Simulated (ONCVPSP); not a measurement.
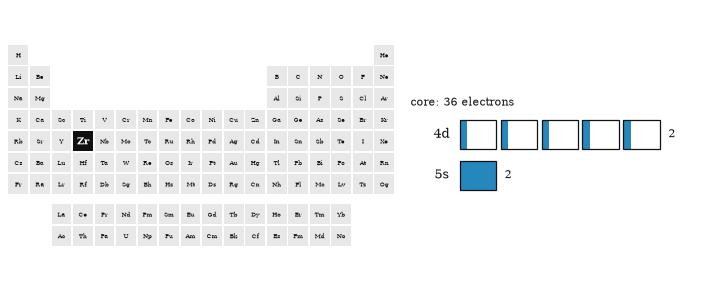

Left, the place of zirconium in the periodic table; right, the valence shells of the reference configuration: a box for each of the 2l + 1 orbitals, shaded by the share of the shell that is filled, with the electron count at the right.

Run report: Zr, pseudopotential generation

- system: zirconium (Zr, Z = 40), core [Kr], reference valence 4d2 5s2, valence charge 4.
- method: ONCV potential, LDA (Perdew-Zunger), scalar-relativistic, made with ONCVPSP 4.0.1

The input:
```
# ATOM AND REFERENCE CONFIGURATION
# atsym  z   nc   nv     iexc    psfile
  Zr 40.00    8    2        3      upf
#
#   n    l    f
    1    0    2.00
    2    0    2.00
    2    1    6.00
    3    0    2.00
    3    1    6.00
    3    2   10.00
    4    0    2.00
    4    1    6.00
    4    2    2.00
    5    0    2.00
#
# PSEUDOPOTENTIAL AND OPTIMIZATION
# lmax
    2
#
#   l,   rc,      ep,       ncon, nbas, qcut
    0    2.60    0.00    5    9    2.20
    1    2.80    0.04    3    8    3.50
    2    3.10    0.00    4    9    4.70
#
# LOCAL POTENTIAL
# lloc, lpopt,  rc(5),   dvloc0
    4    3    2.35    0.00
#
# VANDERBILT-KLEINMAN-BYLANDER PROJECTORs
# l, nproj, debl
    0    2    1.60
    1    2    3.70
    2    1    1.30
#
# MODEL CORE CHARGE
# icmod, fcfact, rcfact
    3    3.25    1.10
#
# LOG DERIVATIVE ANALYSIS
# epsh1, epsh2, depsh
   -2.00    5.00    0.02
#
# OUTPUT GRID
# rlmax, drl
    6.00    0.01
#
# TEST CONFIGURATIONS
# ncnf
    4
# nvcnf
#   n    l    f
    2
    4    2    2.00
    5    0    1.00
#
    2
    4    2    2.00
    5    0    0.00
#
    2
    4    2    1.00
    5    0    0.00
#
    3
    4    2    2.00
    5    0    0.00
    5    1    1.00
#
```

Hardware: 1 CPU thread, shared host.

Run as:
```bash
oncvpsp.x < Zr.dat > Zr.out
```

The program's output (extracts):
```
ONCVPSP  (Optimized Norm-Conservinng Vanderbilt PSeudopotential)
scalar-relativistic version 4.0.1

#   n    l    f        energy (Ha)
    1    0    2.00    -6.5410611E+02
    2    0    2.00    -9.0653399E+01
    2    1    6.00    -8.0905806E+01
    3    0    2.00    -1.4833408E+01
    3    1    6.00    -1.1658343E+01
    3    2   10.00    -6.4291576E+00
    4    0    2.00    -2.0032793E+00
    4    1    6.00    -1.1943672E+00
    4    2    2.00    -1.3732378E-01
    5    0    2.00    -1.6887779E-01

Reference configufation results
  iterations    24
  all-electron total energy (Ha)   -3.59459654D+03

Begin loop to  construct optimized pseudo wave functions
and semi-local pseudopoentials for all angular momenta

   Wellstate for l =  0  n =  7
     eigenvalue =   1.4311
     asymptotic potential =   1.9311
     half-point radius =  5.3679

Calculating optimized projector #   1

 for l=   0

    Fraction of norm inside rc  0.194699
    Optimizing pswf for qcut=   2.21 a_B^-1,  ecut=   2.44 Ha
    Residual kinetic energy error=  3.11D-03 Ha

    Energy error per electron        Cutoff
         Ha          eV             Ha
         0.01000     0.27211        1.31
         0.00100     0.02721       17.68
         0.00010     0.00272       32.26
         0.00001     0.00027       36.43

Calculating optimized projector #   2

 for l=   0

    Fraction of norm inside rc  0.151341
    Optimizing pswf for qcut=   2.21 a_B^-1,  ecut=   2.44 Ha
    Residual kinetic energy error=  1.27D-01 Ha

    Energy error per electron        Cutoff
         Ha          eV             Ha
         0.01000     0.27211       22.67
         0.00100     0.02721       41.39
         0.00010     0.00272       46.46
         0.00001     0.00027       53.20

WARNING wellstate: moderately localized bound state found for n= 5 l=  1
WARNING scattering state with energy  0.05000000
WARNING will be used for the first projector

   Wellstate for l =  1  n =  5
     eigenvalue =   0.0500
     asymptotic potential =   0.5500
     half-point radius =  5.1680

   Wellstate for l =  1  n =  8
     eigenvalue =   3.7500
     asymptotic potential =   4.2500
     half-point radius =  4.6745

Calculating optimized projector #   1

 for l=   1

    Fraction of norm inside rc  0.225133
    Optimizing pswf for qcut=   3.50 a_B^-1,  ecut=   6.13 Ha
    Residual kinetic energy error=  9.22D-05 Ha

    Energy error per electron        Cutoff
         Ha          eV             Ha
         0.01000     0.27211        1.03
         0.00100     0.02721        3.68
         0.00010     0.00272        6.06
         0.00001     0.00027       32.00

Calculating optimized projector #   2

 for l=   1

    Fraction of norm inside rc  0.171225
    Optimizing pswf for qcut=   3.50 a_B^-1,  ecut=   6.13 Ha
    Residual kinetic energy error=  1.89D-02 Ha

    Energy error per electron        Cutoff
         Ha          eV             Ha
         0.01000     0.27211        7.30
         0.00100     0.02721       13.56
         0.00010     0.00272       37.83
         0.00001     0.00027       80.82

Calculating optimized projector #   1

 for l=   2

    Fraction of norm inside rc  0.803678
    Optimizing pswf for qcut=   4.70 a_B^-1,  ecut=  11.04 Ha
    Residual kinetic energy error=  3.85D-06 Ha

    Energy error per electron        Cutoff
         Ha          eV             Ha
         0.01000     0.27211        6.46
         0.00100     0.02721        8.16
         0.00010     0.00272        9.37
         0.00001     0.00027       11.10

Construct Vanderbilt / Kleinmman-Bylander projectors

B matrix Hermiticity error, ll=   0
   1   2   -5.8267E-05

  Orthonormal projector coefficients  1.5638E+01  1.6099E+00

B matrix Hermiticity error, ll=   1
   1   2    1.0964E-04

  Orthonormal projector coefficients  3.1319E+00  7.4659E-01

Model core correction analysis
  based on d2Exc/dn_idn_j

d2excae - all-electron derivatives

   -1.771989D-02   -1.249824D-02
   -1.249532D-02   -2.297095D-02

d2excps - pseudofunction derivatives with no core correction

   -4.395559D-02   -1.810912D-02
   -1.811032D-02   -2.514206D-02

rms 2nd derivative error    1.374805E-02

rmatch, rhocmatch    2.1859    0.2613

Teter function model core charge with specified parameters

d2excps - pseudofunction derivatives with core correction

   -3.518200D-02   -1.662204D-02
   -1.662068D-02   -2.465527D-02

rms 2nd derivative error    9.243734E-03

Pseudoatom total energy   -2.820533

Diagnostic tests using Vanderbilt-Kleinman-Bylander pseudopotentials
  1 or more projectors used as specified by nproj input data

   l    rcore       rmatch      e in        delta e   norm test  slope test

   0   2.6000191   2.6789614  -0.1688778   0.0000001   1.0000116   1.0000075
   0   2.6000191   2.6789614   1.4311222  -0.0000007   1.0014987   1.0014987

   1   2.8102846   2.8956109   0.0500000  -0.0001569   0.9999695   0.9999695
   1   2.8102846   2.8956109   3.7500000  -0.0004431   1.0002518   1.0002518

   2   3.1111143   3.2055745  -0.1373238  -0.0000003   0.9999991   1.0000016

 Testing for bound ghosts
   n   l    E NL Schr. Eq   E Basis Diag.   E Cutoff

   1   0       -0.168878       -0.163248     51.17

   2   1       -0.057186       -0.041152     37.93

   3   2       -0.137324       -0.137144     35.63

 Testing for highly-localized positive-energy ghosts
       l    <radius>/rc     E Basis Diag.   E Cutoff

       0        0.305254        1.473761     51.17  WARNING - GHOST(+)

       0        0.910005        6.328546     51.17  WARNING - GHOST(+)

       0        0.760732       26.693037     51.17  WARNING - GHOST(+)

       1        0.446056        4.055593     37.93  WARNING - GHOST(+)

Test configuration 0

   n   l     f        eae           eps        diff
   1   0  2.0000 -654.10611304
   2   0  2.0000  -90.65339937
   2   1  6.0000  -80.90580643
   3   0  2.0000  -14.83340808
   3   1  6.0000  -11.65834267
   3   2 10.0000   -6.42915755
   4   0  2.0000   -2.00327929
   4   1  6.0000   -1.19436720
   4   2  2.0000   -0.13732378   -0.13732411   -3.24D-07
   5   0  2.0000   -0.16887779   -0.16887773    6.58D-08

    Total energies and differences
      AE_ref= -3.59459654D+03  AE_tst= -3.59459654D+03  dif=  0.00D+00
      PS_ref= -2.82053273D+00  PS_tst= -2.82053273D+00  dif= -1.78D-15
      PSP excitation error=  1.78D-15

Test configuration 1

   n   l     f        eae           eps        diff
   1   0  2.0000 -654.35713311
   2   0  2.0000  -90.90215356
   2   1  6.0000  -81.15472291
   3   0  2.0000  -15.08236324
   3   1  6.0000  -11.90727583
   3   2 10.0000   -6.67792769
   4   0  2.0000   -2.25158817
   4   1  6.0000   -1.44248168
   4   2  2.0000   -0.37439434   -0.37437167    2.27D-05
   5   0  1.0000   -0.37570470   -0.37496863    7.36D-04

    Total energies and differences
      AE_ref= -3.59459654D+03  AE_tst= -3.59432637D+03  dif=  2.70D-01
      PS_ref= -2.82053273D+00  PS_tst= -2.55061592D+00  dif=  2.70D-01
      PSP excitation error=  2.59D-04

Test configuration 2

   n   l     f        eae           eps        diff
   1   0  2.0000 -654.65104200
   2   0  2.0000  -91.19296105
   2   1  6.0000  -81.44574634
   3   0  2.0000  -15.37306630
   3   1  6.0000  -12.19793861
   3   2 10.0000   -6.96838580
   4   0  2.0000   -2.53954325
   4   1  6.0000   -1.72921300
   4   2  2.0000   -0.64359457   -0.64261128    9.83D-04

    Total energies and differences
      AE_ref= -3.59459654D+03  AE_tst= -3.59383975D+03  dif=  7.57D-01
      PS_ref= -2.82053273D+00  PS_tst= -2.06573083D+00  dif=  7.55D-01
      PSP excitation error=  1.99D-03

Test configuration 3

   n   l     f        eae           eps        diff
   1   0  2.0000 -655.13334142
   2   0  2.0000  -91.68283344
   2   1  6.0000  -81.93501291
   3   0  2.0000  -15.85710131
   3   1  6.0000  -12.68190747
   3   2 10.0000   -7.45313052
   4   0  2.0000   -3.00013977
   4   1  6.0000   -2.17886579
   4   2  1.0000   -1.04287269   -1.03018416    1.27D-02

    Total energies and differences
      AE_ref= -3.59459654D+03  AE_tst= -3.59300111D+03  dif=  1.60D+00
      PS_ref= -2.82053273D+00  PS_tst= -1.23236440D+00  dif=  1.59D+00
      PSP excitation error=  7.26D-03

Test configuration 4

   n   l     f        eae           eps        diff
   1   0  2.0000 -654.40052591
   2   0  2.0000  -90.94507824
   2   1  6.0000  -81.19757133
   3   0  2.0000  -15.12564986
   3   1  6.0000  -11.95053074
   3   2 10.0000   -6.72112301
   4   0  2.0000   -2.29423050
   4   1  6.0000   -1.48450449
   4   2  2.0000   -0.41001437   -0.41108062   -1.07D-03
   5   1  1.0000   -0.25870959   -0.25807692    6.33D-04

    Total energies and differences
      AE_ref= -3.59459654D+03  AE_tst= -3.59418627D+03  dif=  4.10D-01
      PS_ref= -2.82053273D+00  PS_tst= -2.41082584D+00  dif=  4.10D-01
      PSP excitation error=  5.62D-04
```

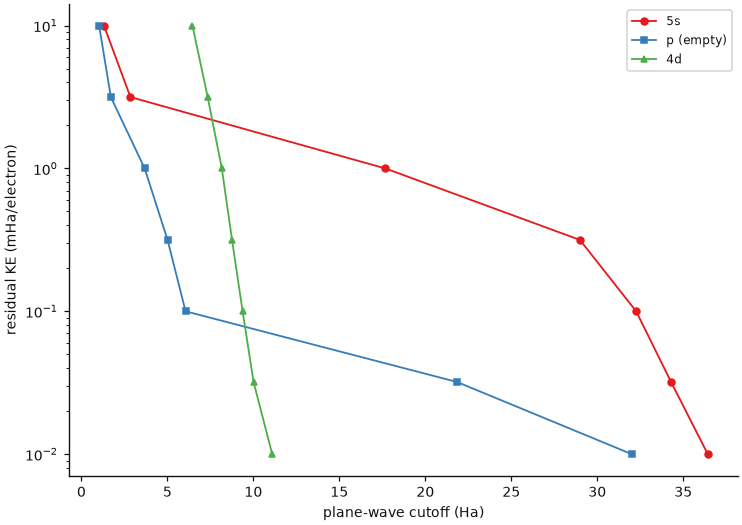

Residual kinetic energy of the pseudo-waves (the first of each channel, and further valence shells) beyond the plane-wave cutoff, as the generator prints it.

- Hardest wave at 1 mHa per electron: 5s, with rc = 2.60 bohr and qcut = 2.2 1/bohr. The optimisation minimises, but can't always remove, the kinetic energy above qcut²/2 = 2.4 Ha, and a larger rc would as a rule soften the wave at some cost in transferability.
- Cutoffs for the occupied states: 18 Ha for 1 mHa and 32 Ha for 0.1 mHa per electron. The first is set by 5s.
- Cutoffs for 1 mHa per electron: 5s: 18 Ha; 4d: 8.2 Ha; p (empty): 3.7 Ha.

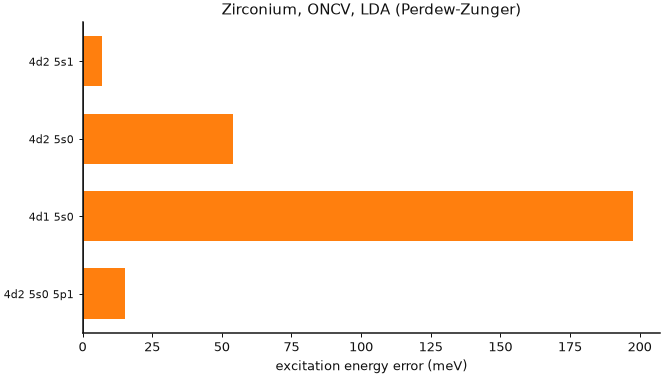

Errors, all-electron minus pseudo, of the energies of valence configurations relative to the unpolarised reference 4d2 5s2.

- Worst configuration: 4d1 5s0 (charge +3): the error is +198 meV on an all-electron energy of +43.41 eV relative to the reference, or 0.46 %.

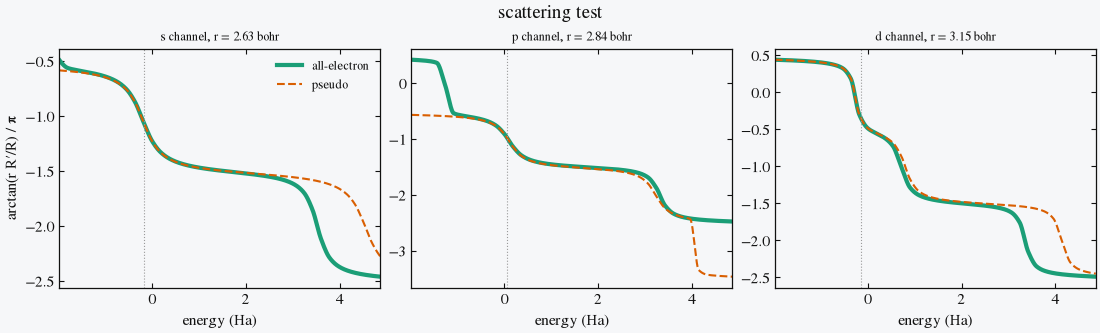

Unwrapped phase arctan(r R′/R) in units of π against energy, all-electron (solid) and pseudo (dashed); the pseudo phase is matched to the all-electron one at the reference energy. Here R(r) is the radial function. A near-vertical step is a level narrower than the spacing of the points behind the curves. The dotted line marks the reference energy of the channel. Not drawn: f: not judged.

- Ghost states: Going away from the reference energies, the phases part by more than π/2 in: s at about 3.6 Ha (above its reference energy, pseudo phase higher); p at about 4.1 Ha (above its reference energy, pseudo phase lower, at the flagged ghost); p at about -1.2 Ha (below its reference energy, pseudo phase lower, at the 4p core level, which only the all-electron atom has); d at about 3.4 Ha (above its reference energy, pseudo phase higher). Such a step is either a state that only one of the two atoms has or an ordinary level shifted in energy. The separate test gives: no bound ghost flagged; GHOST(+) flagged for s at 40.1 eV, s at 172.2 eV, p at 110.4 eV (flags above 300 eV left out).
- Range over which the phases agree within 0.05 rad: s: between about -1.6 and 2.5 Ha; p: between about -0.6 and 1.6 Ha; d: up to about 0.4 Ha.

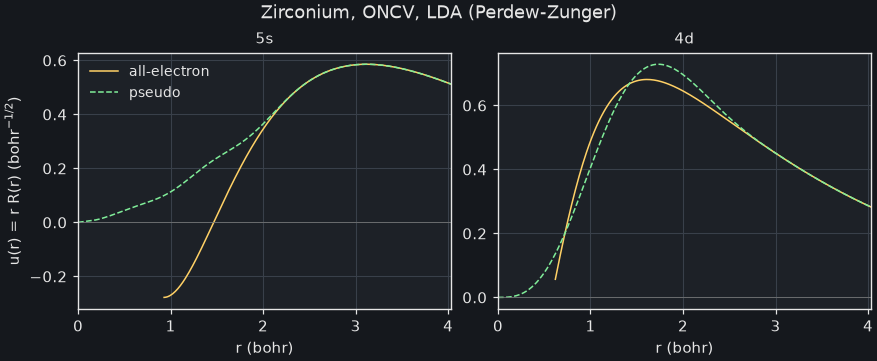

Pseudo-waves (dashed) against the all-electron radial functions (solid). The innermost oscillations of some all-electron curves aren't drawn. Reference configuration 4d2 5s2.

- Matching radii: 5s at 2.60 bohr; 4d at 3.10 bohr. The curves merge smoothly, so the plot gives these only roughly.
- Nodes of the pseudo-waves: 5s has no node; 4d has no node.
- Cutoffs needed: 18 Ha (loose) and 32 Ha (tight), as the cutoffs at which the residual kinetic energy of the hardest occupied pseudo-wave falls to 1 and 0.1 mHa per electron.

Summary:

- outcome: generated
- cutoffs needed: 18 Ha and 32 Ha (the cutoffs at which the residual kinetic energy of the hardest occupied pseudo-wave falls to 1 and 0.1 mHa per electron)
- ghost test: no bound ghost flagged; GHOST(+) flagged for s at 40.1 eV, s at 172.2 eV, p at 110.4 eV (flags above 300 eV left out)
- largest excitation error: +198 meV (all-electron minus pseudo) for 4d1 5s0, out of 4 test configurations
- rms error of d²Exc/dni dnj: 13.75 mHa without and 9.24 mHa with the model core
- range over which the phases arctan(r R′/R) at the test radius agree within 0.05 rad (a looser test near the poles than one of phase shifts): s: between about -1.6 and 2.5 Ha; p: between about -0.6 and 1.6 Ha; d: up to about 0.4 Ha; f: not judged, local potential alone
- wall time: 3.9 s

Remarks:

Warnings of the program, in the generation or the tests: wellstate: moderately localized bound state found for n= 5 l= 1.
